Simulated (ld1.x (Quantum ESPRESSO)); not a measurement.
# A PAW potential for In, from input to tests

Task: generate the file, and judge it by its errors in other configurations, its logarithmic derivatives, its ghosts and its cutoff.

Method: ld1.x (Quantum ESPRESSO) 7.5, PBE, scalar-relativistic.

## 1. The design

The settings as typed:

```json
{
 "element": "indium (In, Z = 49)",
 "type": "PAW",
 "frozen core": "[Kr]",
 "valence charge": "13",
 "reference configuration": "4d10 5s2 5p1",
 "partial waves": "5s (bound): rcut 1.75, rcutus 2.05 bohr; 5s channel at 0.6 Ry: rcut 1.75, rcutus 2.05 bohr; 5p (bound): rcut 2.95, rcutus 3.40 bohr; 5p channel at 1.9 Ry: rcut 2.95, rcutus 3.40 bohr; 4d (bound): rcut 1.45, rcutus 1.70 bohr; 4d channel at -0.45 Ry: rcut 1.45, rcutus 1.70 bohr",
 "local potential": "all-electron potential smoothed inside 2.05 bohr (lloc = -1)",
 "core correction": "Bessel-smoothed model core, default radius (core density twice the valence density)",
 "augmentation charge": "BG, radius 1.50 bohr"
}
```

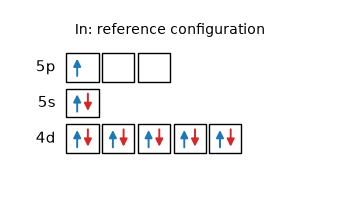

The outer shells as boxes. The arrows follow Hund's rule for the drawing; the calculation itself is spin-unpolarised.

An earlier all-electron run gives the scale for the radii.

All-electron outer shells of the reference configuration (PBE, scalar-relativistic, ld1.x):

| shell | level (eV) | outermost node (bohr) | outermost maximum (bohr) |
| --- | --- | --- | --- |
| 4s | -119.66 | 0.41 | 0.77 |
| 4p | -78.13 | 0.42 | 0.82 |
| 4d | -18.62 | 0.40 | 0.94 |
| 5s | -8.21 | 1.02 | 2.16 |
| 5p | -2.52 | 1.14 | 2.85 |

## 2. Generating the potential

In.in

```
 &input
   title='In', zed=49., rel=1, dft='PBE', iswitch=3,
   config='[Kr] 4d10 5s2 5p1',
   nld=3, rlderiv=3.70, eminld=-3.0, emaxld=5.0, deld=0.02
 /
 &inputp
   pseudotype=3, lpaw=.true., tm=.true., lloc=-1, rcloc=2.05,
   nlcc=.true., new_core_ps=.true.,
   which_augfun='BG', rmatch_augfun=1.50,
   file_pseudopw='In.UPF', file_wfcaegen='ae.wfc', file_wfcncgen='nc.wfc', file_beta='beta', file_chi='chi', file_wfcusgen='us.wfc'
 /
6
5S  1  0   2.00   0.00  1.75  2.05  0.0
5S  1  0   0.00   0.60  1.75  2.05  0.0
5P  2  1   1.00   0.00  2.95  3.40  0.0
5P  2  1   0.00   1.90  2.95  3.40  0.0
4D  3  2  10.00   0.00  1.45  1.70  0.0
4D  3  2   0.00  -0.45  1.45  1.70  0.0
 &test
   configts(1)='4d10 5s2 5p1'
 /
```

Command:

```sh
$ ld1.x < In.in > In.out
```

The output, In.out (without the banner and most projector matrices):

```text
     Program LD1 v.7.5
     --------------------------- All-electron run ----------------------------

     In
     scalar relativistic calculation

     atomic number is 49.00
     dft =PBE   lsd =0 sic =0 latt =0  beta=0.20 tr2=1.0E-14
     Exchange-correlation= PBE
                           (   1   4   3   4   0   0   0)
     mesh =1241 r(mesh) = 100.30140 a.u. xmin = -7.00 dx = 0.01250
     1 Ry =  13.60569312 eV, c = 137.03599908

     n l     nl                  e(Ry)          e(Ha)          e(eV)
     1 0     1S 1( 2.00)     -2039.9100     -1019.9550    -27754.3892
     2 0     2S 1( 2.00)      -305.4337      -152.7169     -4155.6374
     2 1     2P 1( 6.00)      -274.1375      -137.0687     -3729.8300
     3 0     3S 1( 2.00)       -57.9587       -28.9793      -788.5681
     3 1     3P 1( 6.00)       -47.7106       -23.8553      -649.1352
     4 0     4S 1( 2.00)        -8.7948        -4.3974      -119.6592
     4 1     4P 1( 6.00)        -5.7424        -2.8712       -78.1300
     3 2     3D 1(10.00)       -31.8038       -15.9019      -432.7123
     4 2     4D 1(10.00)        -1.3688        -0.6844       -18.6233
     5 0     5S 1( 2.00)        -0.6035        -0.3017        -8.2110
     5 1     5P 1( 1.00)        -0.1851        -0.0926        -2.5185

     final scf error:  6.5E-15 reached in  26 iterations

     Etot =  -11763.278081 Ry,   -5881.639040 Ha, -160047.551690 eV

     Ekin =   12261.098761 Ry,    6130.549381 Ha,  166820.747093 eV
     Encl =  -28443.021702 Ry,  -14221.510851 Ha, -386987.024767 eV
     Eh   =    4737.642377 Ry,    2368.821188 Ha,   64458.908302 eV
     Exc  =    -318.997517 Ry,    -159.498758 Ha,   -4340.182318 eV

     normalization and overlap integrals

     s(1S/1S) =  1.000000  <r> =   0.0297  <r2> =    0.0012  r(max) =   0.0192
     s(2S/2S) =  1.000000  <r> =   0.1285  <r2> =    0.0195  r(max) =   0.1090
     s(2P/2P) =  1.000000  <r> =   0.1122  <r2> =    0.0154  r(max) =   0.0870
     s(3S/3S) =  1.000000  <r> =   0.3486  <r2> =    0.1390  r(max) =   0.3153
     s(3P/3P) =  1.000000  <r> =   0.3471  <r2> =    0.1399  r(max) =   0.3075
     s(4S/4S) =  1.000000  <r> =   0.8480  <r2> =    0.8143  r(max) =   0.7658
     s(4P/4P) =  1.000000  <r> =   0.9218  <r2> =    0.9725  r(max) =   0.8152
     s(3D/3D) =  1.000000  <r> =   0.3243  <r2> =    0.1250  r(max) =   0.2581
     s(4D/4D) =  1.000000  <r> =   1.1828  <r2> =    1.6828  r(max) =   0.9354
     s(5S/5S) =  1.000000  <r> =   2.6097  <r2> =    7.8334  r(max) =   2.1612
     s(5P/5P) =  1.000000  <r> =   3.7447  <r2> =   16.6771  r(max) =   2.8453

     ------------------------ End of All-electron run ------------------------

     --------------------- Generating PAW atomic setup --------------------

      Generating local potential from pseudized AE potential:
      Matching radius rcloc =   2.0500

      Local pseudo, rcloc= 2.030 Estimated cut-off energy=     6.04 Ry

      Computing core charge for nlcc:

       r > 0.68 : true rho core
      Core charge pseudized with two Bessel functions
      Integrated core pseudo-charge :  13.42
      Wfc-us  5S rcutus= 2.030  Estimated cut-off energy=    10.53 Ry
      Wfc-us  5S rcutus= 2.030  Estimated cut-off energy=    12.26 Ry
      Wfc-us  5P rcutus= 3.432  Estimated cut-off energy=     6.53 Ry
      Wfc-us  5P rcutus= 3.432  Estimated cut-off energy=    13.80 Ry
      Wfc-us  4D rcutus= 1.704  Estimated cut-off energy=    40.79 Ry
      Wfc-us  4D rcutus= 1.704  Estimated cut-off energy=    51.99 Ry

     Required augmentation: BG   radius:    1.500000
     Message from routine us2paw:
     WARNING: using Bloechl style augmentation functions is not a good idea, as analytical overlap are not implemented in pwscf: use BESSEL or GAUSS instead.
     Message from routine us2paw:
     WARNING: using Bloechl style augmentation functions is not a good idea, as analytical overlap are not implemented in pwscf: use BESSEL or GAUSS instead.
     Message from routine us2paw:
     WARNING: using Bloechl style augmentation functions is not a good idea, as analytical overlap are not implemented in pwscf: use BESSEL or GAUSS instead.
     Message from routine us2paw:
     WARNING: using Bloechl style augmentation functions is not a good idea, as analytical overlap are not implemented in pwscf: use BESSEL or GAUSS instead.
     [... 1 repeated line left out ...]
     WARNING: using Bloechl style augmentation functions is not a good idea, as analytical overlap are not implemented in pwscf: use BESSEL or GAUSS instead.
     [... 1 repeated line left out ...]
     WARNING: using Bloechl style augmentation functions is not a good idea, as analytical overlap are not implemented in pwscf: use BESSEL or GAUSS instead.
     [... 1 repeated line left out ...]
     WARNING: using Bloechl style augmentation functions is not a good idea, as analytical overlap are not implemented in pwscf: use BESSEL or GAUSS instead.
     [... 1 repeated line left out ...]
     WARNING: using Bloechl style augmentation functions is not a good idea, as analytical overlap are not implemented in pwscf: use BESSEL or GAUSS instead.
     [... 1 repeated line left out ...]
     WARNING: using Bloechl style augmentation functions is not a good idea, as analytical overlap are not implemented in pwscf: use BESSEL or GAUSS instead.
     [... 1 repeated line left out ...]
     WARNING: using Bloechl style augmentation functions is not a good idea, as analytical overlap are not implemented in pwscf: use BESSEL or GAUSS instead.
     [... 1 repeated line left out ...]
     WARNING: using Bloechl style augmentation functions is not a good idea, as analytical overlap are not implemented in pwscf: use BESSEL or GAUSS instead.
     [... 1 repeated line left out ...]
     WARNING: using Bloechl style augmentation functions is not a good idea, as analytical overlap are not implemented in pwscf: use BESSEL or GAUSS instead.
     [... 1 repeated line left out ...]
     WARNING: using Bloechl style augmentation functions is not a good idea, as analytical overlap are not implemented in pwscf: use BESSEL or GAUSS instead.
     [... 1 repeated line left out ...]
     WARNING: using Bloechl style augmentation functions is not a good idea, as analytical overlap are not implemented in pwscf: use BESSEL or GAUSS instead.
     [... 1 repeated line left out ...]
     WARNING: using Bloechl style augmentation functions is not a good idea, as analytical overlap are not implemented in pwscf: use BESSEL or GAUSS instead.
     [... 1 repeated line left out ...]
     WARNING: using Bloechl style augmentation functions is not a good idea, as analytical overlap are not implemented in pwscf: use BESSEL or GAUSS instead.
     [... 1 repeated line left out ...]
     WARNING: using Bloechl style augmentation functions is not a good idea, as analytical overlap are not implemented in pwscf: use BESSEL or GAUSS instead.
     [... 1 repeated line left out ...]
     WARNING: using Bloechl style augmentation functions is not a good idea, as analytical overlap are not implemented in pwscf: use BESSEL or GAUSS instead.
     [... 1 repeated line left out ...]
     WARNING: using Bloechl style augmentation functions is not a good idea, as analytical overlap are not implemented in pwscf: use BESSEL or GAUSS instead.
     [... 1 repeated line left out ...]
     WARNING: using Bloechl style augmentation functions is not a good idea, as analytical overlap are not implemented in pwscf: use BESSEL or GAUSS instead.
     [... 1 repeated line left out ...]
     WARNING: using Bloechl style augmentation functions is not a good idea, as analytical overlap are not implemented in pwscf: use BESSEL or GAUSS instead.
     [... 1 repeated line left out ...]
     WARNING: using Bloechl style augmentation functions is not a good idea, as analytical overlap are not implemented in pwscf: use BESSEL or GAUSS instead.
     [... 1 repeated line left out ...]
     WARNING: using Bloechl style augmentation functions is not a good idea, as analytical overlap are not implemented in pwscf: use BESSEL or GAUSS instead.
     [... 1 repeated line left out ...]
     WARNING: using Bloechl style augmentation functions is not a good idea, as analytical overlap are not implemented in pwscf: use BESSEL or GAUSS instead.
     [... 1 repeated line left out ...]
     WARNING: using Bloechl style augmentation functions is not a good idea, as analytical overlap are not implemented in pwscf: use BESSEL or GAUSS instead.
     [... 1 repeated line left out ...]
     WARNING: using Bloechl style augmentation functions is not a good idea, as analytical overlap are not implemented in pwscf: use BESSEL or GAUSS instead.
     Gaussians generated with zeta:    13.751736

     Estimated PAW energy = -410.586337 Ryd

     The PAW screened D coefficients
     0.76931     0.81077     0.00000     0.00000     0.00000     0.00000
     0.81077     0.85590     0.00000     0.00000     0.00000     0.00000
     0.00000     0.00000     0.33797     0.46483     0.00000     0.00000
     0.00000     0.00000     0.46483     0.64122     0.00000     0.00000
     0.00000     0.00000     0.00000     0.00000    -2.60527    -1.48515
     0.00000     0.00000     0.00000     0.00000    -1.48515    -0.86411

     The PAW descreened D coefficients (US)
    -0.11736    -0.18226     0.00000     0.00000     0.00000     0.00000
    -0.18226    -0.24672     0.00000     0.00000     0.00000     0.00000
     0.00000     0.00000    -1.28121    -1.68753     0.00000     0.00000
     0.00000     0.00000    -1.68753    -2.71150     0.00000     0.00000
     0.00000     0.00000     0.00000     0.00000     3.27529     1.95961
     0.00000     0.00000     0.00000     0.00000     1.95961     1.15588

     ------------------- End of pseudopotential generation -------------------

     [... the all-electron block is printed once more ...]


     Computing logarithmic derivative in   3.72270
     Computing logarithmic derivative in   3.72270
     Computing the partial wave expansion
     R is outside the sphere for l=    0 j= 0.00
     R is outside the sphere for l=    0 j= 0.00
     R is outside the sphere for l=    1 j= 0.00
     R is outside the sphere for l=    1 j= 0.00
     R is outside the sphere for l=    2 j= 0.00
     R is outside the sphere for l=    2 j= 0.00

     ---------------------- Testing the pseudopotential ----------------------

     In
     scalar relativistic calculation

     atomic number is 49.00   valence charge is 13.00
     dft = SLA  PW   PBX  PBC   lsd =0 sic =0 latt =0  beta=0.20 tr2=1.0E-14
     mesh =1241 r(mesh) = 100.30140 xmin = -7.00 dx = 0.01250

     n l     nl             e AE (Ry)        e PS (Ry)    De AE-PS (Ry)
     3 2     4D   1(10.00)       -1.36879       -1.36879        0.00000
     1 0     5S   1( 2.00)       -0.60349       -0.60350        0.00000
     2 1     5P   1( 1.00)       -0.18511       -0.18511        0.00000

     eps = 1.2E-15  iter =  4

     Etot =  -11763.278081 Ry,   -5881.639040 Ha, -160047.551690 eV
     Etotps =  -410.586350 Ry,    -205.293175 Ha,   -5586.311879 eV

     Ekin =     220.544658 Ry,     110.272329 Ha,    3000.662933 eV
     Encl =    -415.362697 Ry,    -207.681348 Ha,   -5651.297389 eV
     Ehrt =     103.229199 Ry,      51.614600 Ha,    1404.504807 eV
     Ecxc =    -318.997510 Ry,    -159.498755 Ha,   -4340.182230 eV
     (Ecc =     -30.287144 Ry,     -15.143572 Ha,    -412.077593 eV)

     ---------------------- End of pseudopotential test ----------------------
```

Wall time 1.7 s (1 thread of Neoverse-V2, shared host). This counts the later configuration tests of the new file too.

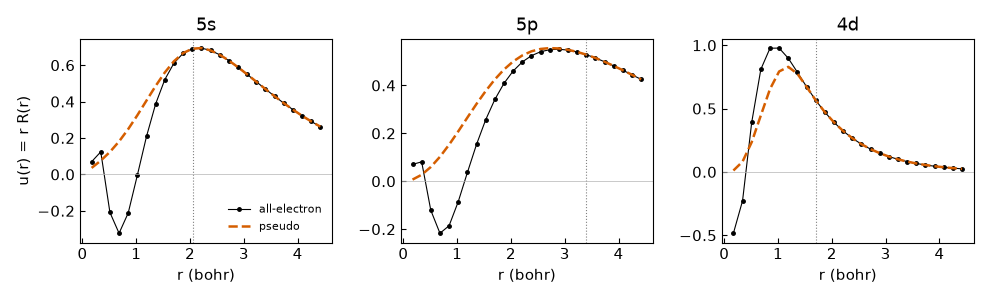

Bound waves of the atom and their pseudo partners (5s, 5p, 4d), with the matching radii dotted. The curves join 26 sampled radii, too few to resolve the innermost nodes.

[end of part 1 of 2]
